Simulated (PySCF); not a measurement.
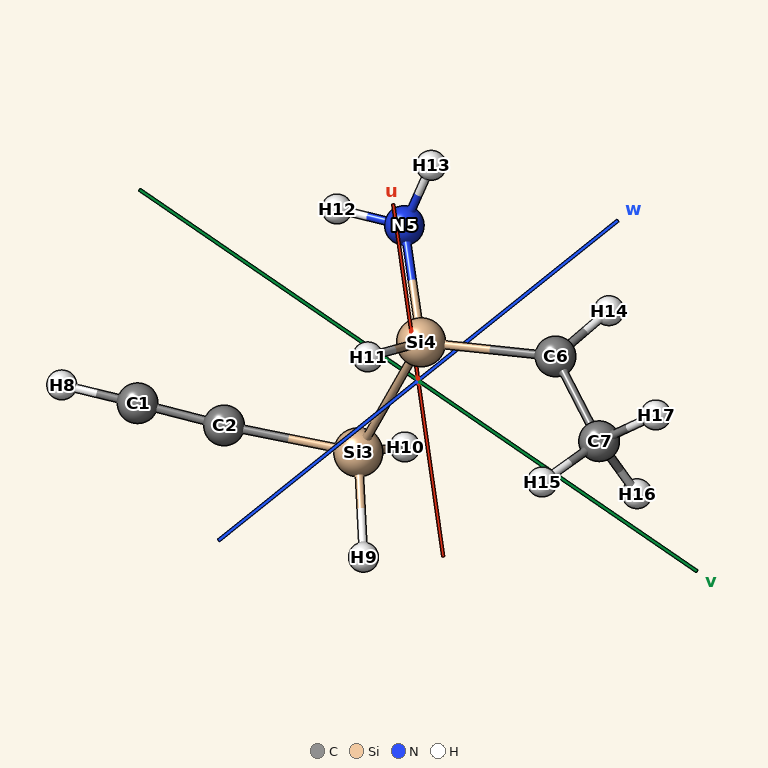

The lines u, v and w are the principal axes of the g tensor. State: neutral, doublet. Computed geometry: GFN2-xTB optimisation. No frequency run is at hand to confirm it as a minimum. Properties computed with UKS B3LYP, pcH-1 on C H N Si, non-relativistic, mean-field spin-orbit, GIAO (PySCF 2.14.0).

Question. Along which axis does g lie farthest from the free-electron value?

Answer. Along w: the shift is 738 ppm.

Give the principal values and shifts.

| axis | g | shift (ppm) |
| --- | --- | --- |
| u | 2.00217 | −153 |
| v | 2.00284 | 516 |
| w | 2.00306 | 738 |

The geometry is semi-empirical. Around Si such bond lengths and angles can be off by a tenth of an ångström or more and by several degrees, and values that hang on the shape move with them.

Cost: the PySCF run behind this (17 atoms in its input) took 85 s of wall time on one thread of Arm Neoverse V2, with a peak memory of 1 GiB. The host was shared with other jobs, which can slow a run.
